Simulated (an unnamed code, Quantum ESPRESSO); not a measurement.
# Au (Fm-3m): electron–phonon coupling with Quantum ESPRESSO, part 2 of 5

Each step names its level of theory.

So far. Step 2 (Relaxation): The largest force is now zero by symmetry and the largest stress component 0.012 GPa. Step 3 (Second program, ground state): With these potentials, mesh and smearing the cell is at -0.43 GPa. The relaxed cell has a = 4.159 Å (conventional setting).

## 4. Phonons and couplings with ph.x: Fermi–Dirac smearing of 0.1 eV

Level of this step: DFT PBE, scalar-relativistic, plane waves, GBRV ultrasoft pseudopotentials (Quantum ESPRESSO).

ph.x gives each mode's frequency and linewidth; λ of a mode follows from Gaussian double-delta sums over the k mesh, here at four widths.

ph.in reads:

```
phonons and couplings
&inputph
   prefix = 'x'
   outdir = './tmp'
   tr2_ph = 1.0d-15
   fildyn = 'x.dyn'
   fildvscf = 'dvscf'
   ldisp = .true.
   nq1 = 3
   nq2 = 3
   nq3 = 3
   electron_phonon = 'simple'
   el_ph_ngauss = 0
   el_ph_sigma = 0.00734986
   el_ph_nsigma = 4
   alpha_mix(1) = 0.5
   amass(1) = 196.9666
/
```

Started as:

```sh
$ OMP_NUM_THREADS=1 mpirun -n 4 ph.x -nk 4 -in ph.in > ph.x.log
```

The program printed:

```text
[banner, memory and clock lines left out]
Program PHONON v.7.5

     ./tmp/x.save/

     IMPORTANT: XC functional enforced from input :
     Exchange-correlation= PBE
                           (   1   4   3   4   0   0   0)
     Any further DFT definition will be discarded
     Please, verify this is what you really want

     G-vector sticks info

     Reading collected, re-writing distributed wavefunctions in ./tmp/

     Dynamical matrices for ( 3, 3, 3)  uniform grid of q-points
     (   4 q-points):
       N         xq(1)         xq(2)         xq(3)
       1   0.000000000   0.000000000   0.000000000
       2   0.235702260   0.235702260  -0.235702260
       3   0.471404521   0.000000000  -0.000000000
       4  -0.000000000  -0.471404521   0.471404521

     Number and degeneracy of irreps per q-point
       N         xq(1)         xq(2)         xq(3)   N irreps
       1   0.000000000   0.000000000   0.000000000       1
        3
       2   0.235702260   0.235702260  -0.235702260       2
        1   2
       3   0.471404521   0.000000000  -0.000000000       2
        1   2
       4  -0.000000000  -0.471404521   0.471404521       3
     No degeneracy

     Saving dvscf to file. Distribute only q points, not irreducible representations.

     Calculation of q =    0.0000000   0.0000000   0.0000000

     phonons and couplings

     bravais-lattice index     =            0
     lattice parameter (alat)  =       5.5580  a.u.
     unit-cell volume          =     121.4048 (a.u.)^3
     number of atoms/cell      =            1
     number of atomic types    =            1
     kinetic-energy cut-off    =      45.0000  Ry
     charge density cut-off    =     360.0000  Ry
     convergence threshold     =      1.0E-15
     beta                      =       0.5000
     number of iterations used =            4
     Exchange-correlation= PBE
                           (   1   4   3   4   0   0   0)

     celldm(1)=    5.55798  celldm(2)=    0.00000  celldm(3)=    0.00000
     celldm(4)=    0.00000  celldm(5)=    0.00000  celldm(6)=    0.00000

     crystal axes: (cart. coord. in units of alat)
               a(1) = (  0.0000  0.7071  0.7071 )
               a(2) = (  0.7071  0.0000  0.7071 )
               a(3) = (  0.7071  0.7071  0.0000 )

     reciprocal axes: (cart. coord. in units 2 pi/alat)
               b(1) = ( -0.7071  0.7071  0.7071 )
               b(2) = (  0.7071 -0.7071  0.7071 )
               b(3) = (  0.7071  0.7071 -0.7071 )

     Atoms inside the unit cell:

     Cartesian axes

     site n.  atom      mass           positions (alat units)
        1  Au    196.9666   tau(    1) = (    0.00000    0.00000    0.00000  )

     Computing dynamical matrix for
                    q = (   0.0000000   0.0000000   0.0000000 )

     49 Sym.Ops. (with q -> -q+G )

     G cutoff =  281.6934  (  14067 G-vectors)     FFT grid: ( 36, 36, 36)
     G cutoff =  140.8467  (   4957 G-vectors)  smooth grid: ( 24, 24, 24)

     number of k points=    72  Fermi-Dirac smearing, width (Ry)=  0.0073

     PseudoPot. # 1 for Au read from file:
     ./pseudo/Au.upf
     Pseudo is Ultrasoft + core correction, Zval = 11.0
     Using radial grid of  985 points,  7 beta functions with:
                l(1) =   0
                l(2) =   0
                l(3) =   1
                l(4) =   1
                l(5) =   2
                l(6) =   2
                l(7) =   3
     Q(r) pseudized with  6 coefficients,  rinner =    1.900   1.900   1.900
                                                       1.900   1.900   1.900
                                                       1.900

     Mode symmetry, O_h (m-3m)  point group:

     Atomic displacements:
     There are    1 irreducible representations

     Representation     1      3 modes -  To be done

     Alpha used in Ewald sum =   2.8000

     Representation #   1 modes #   1   2   3

     Self-consistent Calculation

     Pert. #  1: Fermi energy shift (Ry) =     3.4466E-26    -4.0124E-36
     Pert. #  2: Fermi energy shift (Ry) =     4.9545E-26    -2.2569E-36
     Pert. #  3: Fermi energy shift (Ry) =     4.0928E-26    -4.2631E-36

      thresh= 1.000E-02 alpha_mix =  0.500 |ddv_scf|^2 =  8.739E-07

     Pert. #  1: Fermi energy shift (Ry) =     1.6156E-25    -3.1347E-38
     Pert. #  2: Fermi energy shift (Ry) =    -5.3314E-26     5.4856E-38
     Pert. #  3: Fermi energy shift (Ry) =    -1.6210E-25    -5.8775E-38

      thresh= 9.348E-05 alpha_mix =  0.500 |ddv_scf|^2 =  1.585E-08

     Pert. #  1: Fermi energy shift (Ry) =    -2.1541E-27     0.0000E+00
     Pert. #  2: Fermi energy shift (Ry) =    -1.3732E-26     1.4081E-39
     Pert. #  3: Fermi energy shift (Ry) =    -3.3658E-27     1.1326E-39

      thresh= 1.259E-05 alpha_mix =  0.500 |ddv_scf|^2 =  2.416E-09

     Pert. #  1: Fermi energy shift (Ry) =    -4.3082E-27    -9.7958E-40
     Pert. #  2: Fermi energy shift (Ry) =     3.7697E-27     3.3673E-40
     Pert. #  3: Fermi energy shift (Ry) =     1.9926E-26     1.7143E-39

      thresh= 4.915E-06 alpha_mix =  0.500 |ddv_scf|^2 =  2.117E-11

     Pert. #  1: Fermi energy shift (Ry) =    -1.8310E-26     3.6734E-40
     Pert. #  2: Fermi energy shift (Ry) =     5.6546E-27     3.3673E-40
     Pert. #  3: Fermi energy shift (Ry) =     5.9238E-27     5.2040E-40

      thresh= 4.601E-07 alpha_mix =  0.500 |ddv_scf|^2 =  1.238E-13

     Pert. #  1: Fermi energy shift (Ry) =    -1.0771E-27    -3.0612E-41
     Pert. #  2: Fermi energy shift (Ry) =     1.0232E-26     2.9081E-40
     Pert. #  3: Fermi energy shift (Ry) =     6.4623E-27    -6.1224E-41

      thresh= 3.518E-08 alpha_mix =  0.500 |ddv_scf|^2 =  1.223E-14

     Pert. #  1: Fermi energy shift (Ry) =    -3.2312E-27    -2.1428E-40
     Pert. #  2: Fermi energy shift (Ry) =    -1.6156E-27    -3.8265E-41
     Pert. #  3: Fermi energy shift (Ry) =    -7.5394E-27     1.8367E-40

      thresh= 1.106E-08 alpha_mix =  0.500 |ddv_scf|^2 =  1.026E-16

     End of self-consistent calculation

     Convergence has been achieved

     Number of q in the star =    1
     List of q in the star:
          1   0.000000000   0.000000000   0.000000000

     Diagonalizing the dynamical matrix

     q = (    0.000000000   0.000000000   0.000000000 )

 **************************************************************************
     freq (    1) =      -0.036831 [THz] =      -1.228550 [cm-1]
     freq (    2) =      -0.036831 [THz] =      -1.228550 [cm-1]
     freq (    3) =      -0.036831 [THz] =      -1.228550 [cm-1]
 **************************************************************************

     Mode symmetry, O_h (m-3m)  point group:

     freq (   1-   3) =         -1.2  [cm-1]   --> T_1u G_15  G_4- I

[...]
celldm(1)=   5.557980  celldm(2)=   0.000000  celldm(3)=   0.000000
     celldm(4)=   0.000000  celldm(5)=   0.000000  celldm(6)=   0.000000

     crystal axes: (cart. coord. in units of alat)
               a(1) = (   0.000000   0.707107   0.707107 )
               a(2) = (   0.707107   0.000000   0.707107 )
               a(3) = (   0.707107   0.707107   0.000000 )

     reciprocal axes: (cart. coord. in units 2 pi/alat)
               b(1) = ( -0.707107  0.707107  0.707107 )
               b(2) = (  0.707107 -0.707107  0.707107 )
               b(3) = (  0.707107  0.707107 -0.707107 )

     PseudoPot. # 1 for Au read from file:
     ./pseudo/Au.upf
     Pseudo is Ultrasoft + core correction, Zval = 11.0
     Using radial grid of  985 points,  7 beta functions with:
[...]
l(7) =   3
     Q(r) pseudized with  6 coefficients,  rinner =    1.900   1.900   1.900
                                                       1.900   1.900   1.900
                                                       1.900

     atomic species   valence    mass     pseudopotential
     Au               11.00   196.96660     Au( 1.00)

     48 Sym. Ops., with inversion, found

   Cartesian axes

     site n.     atom                  positions (alat units)
         1        Au     tau(   1) = (   0.0000000   0.0000000   0.0000000  )

     number of k points=  1020  Fermi-Dirac smearing, width (Ry)=  0.0073

     Number of k-points >= 100: set verbosity='high' to print them.

     Dense  grid:    14067 G-vectors     FFT dimensions: (  36,  36,  36)

     Smooth grid:     4957 G-vectors     FFT dimensions: (  24,  24,  24)

     The potential is recalculated from file :
     ./tmp/_ph0/x.q_4/x.save/charge-density

     Starting wfcs are    9 atomic +    4 random wfcs

     Band Structure Calculation
     Davidson diagonalization with overlap

     ethr =  9.09E-11,  avg # of iterations = 17.6

     End of band structure calculation

     Number of k-points >= 100: set verbosity='high' to print the bands.

     the Fermi energy is    14.3753 ev

     Writing config to output data dir ./tmp/_ph0/x.q_4/x.save/ :
     XML data file

     phonons and couplings

     bravais-lattice index     =            0
     lattice parameter (alat)  =       5.5580  a.u.
     unit-cell volume          =     121.4048 (a.u.)^3
     number of atoms/cell      =            1
     number of atomic types    =            1
     kinetic-energy cut-off    =      45.0000  Ry
     charge density cut-off    =     360.0000  Ry
     convergence threshold     =      1.0E-15
     beta                      =       0.5000
     number of iterations used =            4
     Exchange-correlation= PBE
                           (   1   4   3   4   0   0   0)

     celldm(1)=    5.55798  celldm(2)=    0.00000  celldm(3)=    0.00000
     celldm(4)=    0.00000  celldm(5)=    0.00000  celldm(6)=    0.00000

     crystal axes: (cart. coord. in units of alat)
               a(1) = (  0.0000  0.7071  0.7071 )
               a(2) = (  0.7071  0.0000  0.7071 )
               a(3) = (  0.7071  0.7071  0.0000 )

     reciprocal axes: (cart. coord. in units 2 pi/alat)
               b(1) = ( -0.7071  0.7071  0.7071 )
               b(2) = (  0.7071 -0.7071  0.7071 )
               b(3) = (  0.7071  0.7071 -0.7071 )

     Atoms inside the unit cell:

     Cartesian axes

     site n.  atom      mass           positions (alat units)
        1  Au    196.9666   tau(    1) = (    0.00000    0.00000    0.00000  )

     Computing dynamical matrix for
                    q = (  -0.0000000  -0.4714045   0.4714045 )

      4 Sym.Ops. (no q -> -q+G )

     G cutoff =  281.6934  (  14067 G-vectors)     FFT grid: ( 36, 36, 36)
     G cutoff =  140.8467  (   4957 G-vectors)  smooth grid: ( 24, 24, 24)

     number of k points=  1020  Fermi-Dirac smearing, width (Ry)=  0.0073

     PseudoPot. # 1 for Au read from file:
     ./pseudo/Au.upf
     Pseudo is Ultrasoft + core correction, Zval = 11.0
     Using radial grid of  985 points,  7 beta functions with:
                l(1) =   0
                l(2) =   0
                l(3) =   1
                l(4) =   1
                l(5) =   2
                l(6) =   2
                l(7) =   3
     Q(r) pseudized with  6 coefficients,  rinner =    1.900   1.900   1.900
                                                       1.900   1.900   1.900
                                                       1.900

     Mode symmetry, C_2v (mm2)  point group:

     Atomic displacements:
     There are    3 irreducible representations

     Representation     1      1 modes -  To be done

     Representation     2      1 modes -  To be done

     Representation     3      1 modes -  To be done

     Alpha used in Ewald sum =   2.8000

     Representation #   1 mode #   1

     Self-consistent Calculation

[...]
End of self-consistent calculation

     Convergence has been achieved

     Representation #   2 mode #   2

     Self-consistent Calculation

[...]
End of self-consistent calculation

     Convergence has been achieved

     Representation #   3 mode #   3

     Self-consistent Calculation

[...]
thresh= 1.125E-03 alpha_mix =  0.500 |ddv_scf|^2 =  1.798E-05

      thresh= 4.240E-04 alpha_mix =  0.500 |ddv_scf|^2 =  4.616E-08

      thresh= 2.148E-05 alpha_mix =  0.500 |ddv_scf|^2 =  1.660E-09

      thresh= 4.075E-06 alpha_mix =  0.500 |ddv_scf|^2 =  4.162E-11

      thresh= 6.452E-07 alpha_mix =  0.500 |ddv_scf|^2 =  2.786E-12

      thresh= 1.669E-07 alpha_mix =  0.500 |ddv_scf|^2 =  3.367E-14

      thresh= 1.835E-08 alpha_mix =  0.500 |ddv_scf|^2 =  2.373E-15

      thresh= 4.871E-09 alpha_mix =  0.500 |ddv_scf|^2 =  4.313E-17

     End of self-consistent calculation

     Convergence has been achieved

     Number of q in the star =   12
     List of q in the star:
[...]
5  -0.471404521   0.471404521   0.000000000
          6   0.471404521  -0.471404521   0.000000000
          7  -0.471404521  -0.471404521  -0.000000000
          8   0.000000000   0.471404521  -0.471404521
          9   0.471404521  -0.000000000  -0.471404521
         10   0.471404521   0.000000000   0.471404521
         11  -0.471404521   0.000000000  -0.471404521
         12  -0.471404521  -0.000000000   0.471404521

     Diagonalizing the dynamical matrix

     q = (   -0.000000000  -0.471404521   0.471404521 )

 **************************************************************************
     freq (    1) =       1.860686 [THz] =      62.065816 [cm-1]
     freq (    2) =       3.105985 [THz] =     103.604522 [cm-1]
     freq (    3) =       3.189121 [THz] =     106.377613 [cm-1]
 **************************************************************************

     Mode symmetry, C_2v (mm2)  point group:

     freq (   1-   1) =         62.1  [cm-1]   --> B_1  D_3  S_3
     freq (   2-   2) =        103.6  [cm-1]   --> B_2  D_4  S_4
     freq (   3-   3) =        106.4  [cm-1]   --> A_1  D_1  S_1

     Gaussian Broadening:   0.007 Ry, ngauss=   0
     DOS =  2.536145 states/spin/Ry/Unit Cell at Ef= 14.361493 eV
     double delta at Ef = 20.506815
[...]
Gaussian Broadening:   0.015 Ry, ngauss=   0
     DOS =  2.963835 states/spin/Ry/Unit Cell at Ef= 14.368507 eV
     double delta at Ef = 26.658099
[...]
lambda(    2)=  0.1036   gamma=    2.83 GHz
     lambda(    3)=  0.1652   gamma=    4.76 GHz

     Gaussian Broadening:   0.022 Ry, ngauss=   0
     DOS =  2.825018 states/spin/Ry/Unit Cell at Ef= 14.383631 eV
     double delta at Ef = 21.435774
     lambda(    1)=  0.1426   gamma=    1.33 GHz
     lambda(    2)=  0.0985   gamma=    2.56 GHz
     lambda(    3)=  0.1499   gamma=    4.11 GHz

     Gaussian Broadening:   0.029 Ry, ngauss=   0
     DOS =  2.565513 states/spin/Ry/Unit Cell at Ef= 14.398768 eV
     double delta at Ef = 16.588936
     lambda(    1)=  0.1132   gamma=    0.96 GHz
     lambda(    2)=  0.0860   gamma=    2.03 GHz
     lambda(    3)=  0.1310   gamma=    3.26 GHz
```

Numbers from this step:

- highest frequency, solved or plainly interpolated: 117.5 cm⁻¹
- omega log against width: 10.51, 10.13, 9.913, 9.867 meV, at widths 0.1 to 0.4 eV

As ph.x prints them, no sum rule imposed; at the zone centre the sum is no linewidth. Double-delta sums:

```
q1      q2       q3  star  mode  omega (meV)  lambda_q, sigma 0.1 eV  lambda_q, sigma 0.2 eV  lambda_q, sigma 0.3 eV  lambda_q, sigma 0.4 eV  half width at sigma 0.2 (meV)
 0       0        0     1     1      -0.1523                       0                       0                       0                       0                              0
 0       0        0     1     2      -0.1523                       0                       0                       0                       0                              0
 0       0        0     1     3      -0.1523                       0                       0                       0                       0                              0
 0       0   0.3333     8     1        5.418                  0.0142                  0.0476                  0.0608                   0.055                        9.51e-4
 0       0   0.3333     8     2        5.418                  0.0142                  0.0476                  0.0608                   0.055                        9.51e-4
 0       0   0.3333     8     3         14.4                  0.0816                  0.0813                   0.074                  0.0635                        0.01154
 0  0.3333   0.3333     6     1        7.832                   0.042                  0.0883                  0.0848                  0.0748                       0.003722
 0  0.3333   0.3333     6     2        7.832                   0.042                  0.0883                  0.0848                  0.0748                       0.003722
 0  0.3333   0.3333     6     3        14.57                  0.1746                  0.1547                  0.0951                   0.065                        0.02246
 0  0.3333  -0.3333    12     1        7.695                  0.2126                  0.1937                  0.1426                  0.1132                       0.007858
 0  0.3333  -0.3333    12     2        12.85                  0.0673                  0.1036                  0.0985                   0.086                         0.0117
 0  0.3333  -0.3333    12     3        13.19                    0.14                  0.1652                  0.1499                   0.131                        0.01969
```

Mean over the q mesh without its centre; few wavevectors enter, so none of the widths can be taken as converged. The coupling constant λ, lambda by Gaussian width:

```
Gaussian width (eV)  coupling constant λ, lambda
              0.100                        0.287
              0.200                        0.344
              0.300                        0.302
              0.400                        0.255
```

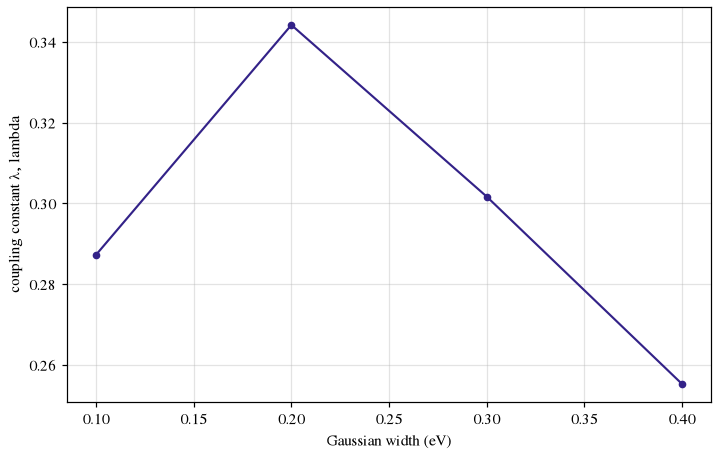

Coupling constant λ, lambda, plotted against Gaussian width.

λ runs from 0.287 at 0.1 eV to 0.255 at 0.4 eV.

(Part 2 of 5 ends here.)

[Logs are printed without paths, hosts, clocks, repeated set-up lines and the standing remarks that a program may print on its own settings, such as how far it seeks lower states.]

[Hosts, paths, dates, database ids (printed as entryN), source tags and the programs' standing remarks are cut or masked in the printed files.]
